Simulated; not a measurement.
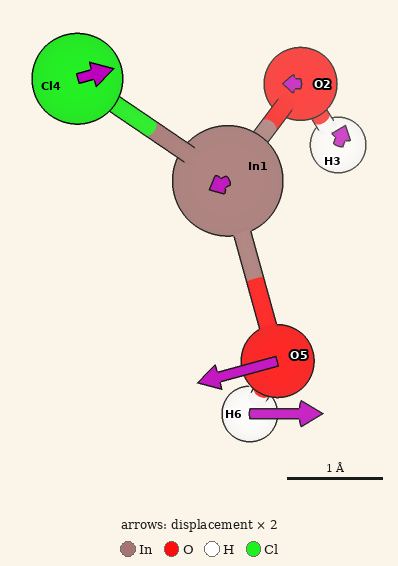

A relaxation of InH$_{2}$O$_{2}$Cl. The starting structure is drawn; purple arrows show the displacements, 2 times their true length. The two geometries are superimposed by the best rigid fit.

A ball-and-stick model, seen from a free direction.

The run prepares the start of a later molecular dynamics calculation, from a guessed geometry.

Computed with an electronic-structure code, RKS B3LYP-D4/def2-SVP.

Input
```yaml
crystal:
  periodic: [false, false, false]
  atoms:
    - { symbol: In, position_ang: [0.0, 0.0, 0.0] }
    - { symbol: O, position_ang: [0.0, 0.0, 1.99] }
    - { symbol: H, position_ang: [-0.9095, -0.2814, 2.3271] }
    - { symbol: Cl, position_ang: [2.113, 0.0, -1.22] }
    - { symbol: O, position_ang: [-1.7233, 0.0, -0.995] }
    - { symbol: H, position_ang: [-2.233, -0.8467, -0.7865] }
basis:
  gaussian: { orbitals: def2-SVP }
hamiltonian:
  xc: b3lyp
  dispersion: d4
relax:
  f_tol: 0.02
  max_steps: 40
```

Run as
```bash
dft run input.yaml --threads 2 --pin off --max-ram 3072MiB --backend cpu --events-out ev --progress --plain --runs-dir out
```

Q: What did the optimiser do to the structure, and how much energy did it gain?

A: The atom that moves furthest after the best rigid fit is O5 (0.44 Å). Largest moves by element: O 0.44 Å, H 0.40 Å, Cl 0.21 Å, In 0.13 Å. Near-neighbour distances that change, for instance: In1–Cl4 2.440 → 2.339 Å, O2–H3 1.010 → 0.968 Å, In1–O2 1.990 → 2.000 Å. Among the angles between lasting bonds that change: O2–In1–O5 120.0° → 127.6°, O2–In1–Cl4 120.0° → 116.2°, In1–O5–H6 109.5° → 112.6°. Among other motions, groups turn about In1–O5 by about 60°. The energy falls by 5.01 kcal/mol in 7 geometry steps. The largest force component goes from 1.6 to 0.0051 eV/Å.

Time and hardware: a run of the B3LYP-D4/def2-SVP relaxation behind this (6 atoms in its input) needed 20 s of wall time on 2 threads of Arm Neoverse V1, with a peak memory of 0.18 GiB. The host was shared, and the program was a development build.
